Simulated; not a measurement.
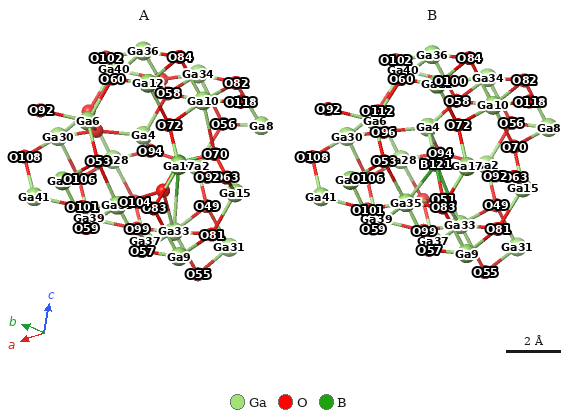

Two geometries of a defect cell of composition Ga48O72B, drawn at one scale. One is the start of a relaxation, the other its converged end. A ball-and-stick model of the atoms within 5.0 Å of the atom that moves most (axes of the cell of the calculation (origin shifted)), seen from a free direction.

Theory: DFT, PBEsol, PAW, plane waves. (plane-wave cutoff 420 eV; k-point mesh 1 × 1 × 1; mesh shifted by (0.25, 0.25, 0.25); collinear spin; atoms relaxed in a fixed cell; force threshold 0.03 eV/Å; at most 80 steps)

> Which one is relaxed?

Structure A is the relaxed one. B121 moves most: 1.19 Å along [−3 −2 0]. By element the largest moves are B 1.19 Å, O 0.51 Å, Ga 0.36 Å. The cell stays as it was. Some distances before and after: O70–B121 3.037 → 1.408 Å, Ga35–B121 2.495 → 3.181 Å, Ga8–O70 1.940 → 2.492 Å, Ga35–O51 1.626 → 2.015 Å. New bonds form: O70–B121 (3.04 → 1.41 Å). Among the angles between lasting bonds that change: Ga35–O51–B121 101.8° → 141.5°, Ga33–O51–Ga35 131.1° → 104.0°, O49–Ga33–O51 120.2° → 97.9°. Over 14 accepted moves (17 points after the start) the energy falls by 10.453 eV per cell of the calculation. The largest force component goes from 13 to 0.018 eV/Å. The line search rejected the trial steps at points 9, 13, 15 of the run. The program noted that the starting moments weren't kept.

Time and hardware: the PBEsol relaxation behind this (121 atoms in its input) took 2.2 min of wall time on one NVIDIA H100 GPU, with 4 threads of AMD EPYC 7R13. The command was `dft run in.yaml --threads 4 --pin off --max-ram 61750MiB --runs-dir r --events-out ev --progress --plain --backend cuda --devices 0, --max-vram 37GiB`. The host was shared with other jobs. The program was a development build.
